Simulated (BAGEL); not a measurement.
# CH5AlO2 (SMILES C[Al](O)O) at HF/6-31G(d) (density fitting with cc-pvqz-jkfit, spherical functions)

Aim: the vertical ionisation energy of CH5AlO2 at HF/6-31G* (density fitting with cc-pvqz-jkfit, spherical functions), from 2 runs. 

Program for the calculation: BAGEL 1.2.2.

1 further run of the same task is left out (set aside as unsound or not needed).

### Step 1. The molecule

The species is CH5AlO2 (9 atoms), meant as a singlet with charge 0. As SMILES, `C[Al](O)O`. Geometry: relaxed at PBE0-D4/def2-TZVP. This is one conformer, not always the lowest.

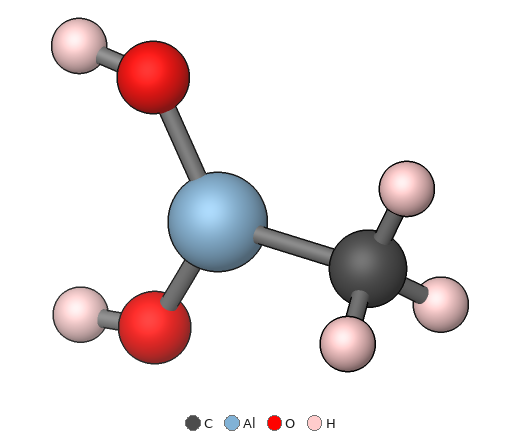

Viewed from a chosen angle; carbon dark grey, aluminium light blue, oxygen red, hydrogen pink.

### Step 2. A single-point energy at HF/6-31G(d) (density fitting with cc-pvqz-jkfit, spherical functions)

calc.json reads:

```json
{ "bagel": [

{
  "title": "molecule",
  "basis": "6-31gs.json",
  "df_basis": "cc-pvqz-jkfit",
  "angstrom": true,
  "geometry": [
    { "atom": "C", "xyz": [   -0.025110,    1.109820,   -1.034090 ] },
    { "atom": "Al", "xyz": [   -0.001290,   -0.302910,    0.285630 ] },
    { "atom": "O", "xyz": [    0.957740,   -1.672870,   -0.006720 ] },
    { "atom": "O", "xyz": [   -0.933740,   -0.131550,    1.694140 ] },
    { "atom": "H", "xyz": [   -0.226970,    0.712350,   -2.032300 ] },
    { "atom": "H", "xyz": [   -0.780650,    1.863510,   -0.803740 ] },
    { "atom": "H", "xyz": [    0.945840,    1.611200,   -1.084700 ] },
    { "atom": "H", "xyz": [    1.048330,   -2.422320,    0.577320 ] },
    { "atom": "H", "xyz": [   -0.984140,   -0.767250,    2.404460 ] }
  ]
},
{
  "title": "hf",
  "charge": 0
},
{
  "title": "print",
  "file": "orbitals.molden",
  "orbitals": true
}

]}
```

The basis set 6-31G* is read from a file made from the Basis Set Exchange's data (not shown).

Command:

```console
$ BAGEL_NUM_THREADS=1 BAGEL calc.json > calc.out
```

Log:

```text
* using 1 threads per process

  ===============================================================
  ===============================================================

  *** Geometry ***

  { "atom" : "C", "xyz" : [     -0.047451,      2.097256,     -1.954147 ] },
  { "atom" : "Al", "xyz" : [     -0.002438,     -0.572417,      0.539762 ] },
  { "atom" : "O", "xyz" : [      1.809866,     -3.161266,     -0.012699 ] },
  { "atom" : "O", "xyz" : [     -1.764513,     -0.248593,      3.201461 ] },
  { "atom" : "H", "xyz" : [     -0.428911,      1.346146,     -3.840490 ] },
  { "atom" : "H", "xyz" : [     -1.475215,      3.521524,     -1.518848 ] },
  { "atom" : "H", "xyz" : [      1.787379,      3.044727,     -2.049786 ] },
  { "atom" : "H", "xyz" : [      1.981057,     -4.577521,      1.090977 ] },
  { "atom" : "H", "xyz" : [     -1.859755,     -1.449892,      4.543771 ] },

  Number of auxiliary basis functions:      721

  Since a DF basis is specified, we compute 2- and 3-index integrals:
    o Being stored without compression. Storage requirement is 0.028 GB

  Number of basis functions:       70
  Number of electrons      :       40

    * METHOD: MOLECULE                             0.44

  *** RHF ***

  === Nuclear Repulsion ===
   158.3329310517

      * DIIS with orbital gradients will be used.

  === RHF iteration (6-31gs.json) ===
      0       -432.15984768          0.03100020           0.08
      1       -432.37848537          0.01970922           0.07
      2       -432.51090912          0.00163045           0.08
      3       -432.51221964          0.00048706           0.09
      4       -432.51233633          0.00009337           0.07
      5       -432.51234370          0.00002362           0.08
      6       -432.51234426          0.00000653           0.09
      7       -432.51234431          0.00000138           0.09
      8       -432.51234431          0.00000033           0.09
      9       -432.51234431          0.00000015           0.07
     10       -432.51234431          0.00000004           0.07
     11       -432.51234431          0.00000001           0.07
     12       -432.51234431          0.00000000           0.07
    * SCF iteration converged.

    * Permanent dipole moment:
           (   -0.024039,     0.614399,    -0.572408) a.u.

    * METHOD: HF                                   1.22

    * METHOD: PRINT                                0.01

  ===============================================================
```

Run time: 3.6 s. Hardware: 1 thread of Intel Xeon 6975P-C (Granite Rapids), shared host; peak memory 0.13 GiB.

### Step 3. The doublet cation

input.json reads:

```json
{ "bagel": [

{
  "title": "molecule",
  "basis": "6-31gs.json",
  "df_basis": "cc-pvqz-jkfit",
  "angstrom": true,
  "geometry": [
    { "atom": "C", "xyz": [      -0.025110,       1.109820,      -1.034090 ] },
    { "atom": "Al", "xyz": [      -0.001290,      -0.302910,       0.285630 ] },
    { "atom": "O", "xyz": [       0.957740,      -1.672870,      -0.006720 ] },
    { "atom": "O", "xyz": [      -0.933740,      -0.131550,       1.694140 ] },
    { "atom": "H", "xyz": [      -0.226970,       0.712350,      -2.032300 ] },
    { "atom": "H", "xyz": [      -0.780650,       1.863510,      -0.803740 ] },
    { "atom": "H", "xyz": [       0.945840,       1.611200,      -1.084700 ] },
    { "atom": "H", "xyz": [       1.048330,      -2.422320,       0.577320 ] },
    { "atom": "H", "xyz": [      -0.984140,      -0.767250,       2.404460 ] }
  ]
},

{
  "title": "uhf",
  "charge": 1,
  "nopen": 1
},

{
  "title": "print",
  "file": "orbitals.molden",
  "orbitals": true
}

]}
```

The basis set 6-31G* is read from a file made from the Basis Set Exchange's data (not shown).

Command:

```console
$ BAGEL_NUM_THREADS=1 BAGEL input.json > input.out
```

Log:

```text
* using 1 threads per process

  ===============================================================
  ===============================================================

  *** Geometry ***

  { "atom" : "C", "xyz" : [     -0.047451,      2.097256,     -1.954147 ] },
  { "atom" : "Al", "xyz" : [     -0.002438,     -0.572417,      0.539762 ] },
  { "atom" : "O", "xyz" : [      1.809866,     -3.161266,     -0.012699 ] },
  { "atom" : "O", "xyz" : [     -1.764513,     -0.248593,      3.201461 ] },
  { "atom" : "H", "xyz" : [     -0.428911,      1.346146,     -3.840490 ] },
  { "atom" : "H", "xyz" : [     -1.475215,      3.521524,     -1.518848 ] },
  { "atom" : "H", "xyz" : [      1.787379,      3.044727,     -2.049786 ] },
  { "atom" : "H", "xyz" : [      1.981057,     -4.577521,      1.090977 ] },
  { "atom" : "H", "xyz" : [     -1.859755,     -1.449892,      4.543771 ] },

  Number of auxiliary basis functions:      721

  Since a DF basis is specified, we compute 2- and 3-index integrals:
    o Being stored without compression. Storage requirement is 0.028 GB

  Number of basis functions:       70
  Number of electrons      :       40

    * METHOD: MOLECULE                             0.61

  *** Open-shell HF ***

  === Nuclear Repulsion ===
   158.3329310517

      * DIIS with orbital gradients will be used.

  === UHF iteration (6-31gs.json) ===
      0       -431.81009637          0.05845443           0.16
      1       -432.00484402          0.04004937           0.17
      2       -432.08232314          0.02662269           0.15
      3       -432.14233480          0.00131757           0.16
      4       -432.14298743          0.00041474           0.15
      5       -432.14307813          0.00015518           0.16
      6       -432.14309786          0.00004766           0.15
      7       -432.14310172          0.00001498           0.16
      8       -432.14310239          0.00000754           0.23
      9       -432.14310258          0.00000375           0.22
     10       -432.14310264          0.00000139           0.16
     11       -432.14310266          0.00000058           0.21
     12       -432.14310266          0.00000028           0.16
     13       -432.14310266          0.00000016           0.15
     14       -432.14310266          0.00000009           0.15
     15       -432.14310266          0.00000005           0.16
     16       -432.14310266          0.00000003           0.15
     17       -432.14310266          0.00000002           0.15
     18       -432.14310266          0.00000001           0.16
    * SCF iteration converged.

    * S^2 (UHF) is 0.7550

    * Permanent dipole moment:
           (    0.007101,    -1.111837,     1.039775) a.u.

    * METHOD: UHF                                  3.35

    * METHOD: PRINT                                0.01

  ===============================================================
```

Run time: 6 s. Hardware: 1 thread of Intel Xeon 6975P-C (Granite Rapids), shared host; peak memory 0.13 GiB.

### Step 4. Results

At HF/6-31G* (density fitting with cc-pvqz-jkfit, spherical functions):

```
                                          quantity          value
                     singlet CH5AlO2: total energy  -432.51234 Eh
                    singlet CH5AlO2: dipole moment         2.14 D
                      singlet CH5AlO2: HOMO energy      -11.66 eV
                      singlet CH5AlO2: LUMO energy        3.06 eV
                    singlet CH5AlO2: HOMO–LUMO gap       14.72 eV
                      doublet cation: total energy  -432.14310 Eh
                              doublet cation: ⟨S²⟩          0.755
vertical ionisation energy (to the doublet cation)      10.048 eV
```

In words: Removing an electron at fixed nuclei costs 10.05 eV (232 kcal/mol). The negative HOMO energy of the first species, 11.66 eV, lies 1.62 eV above that difference.
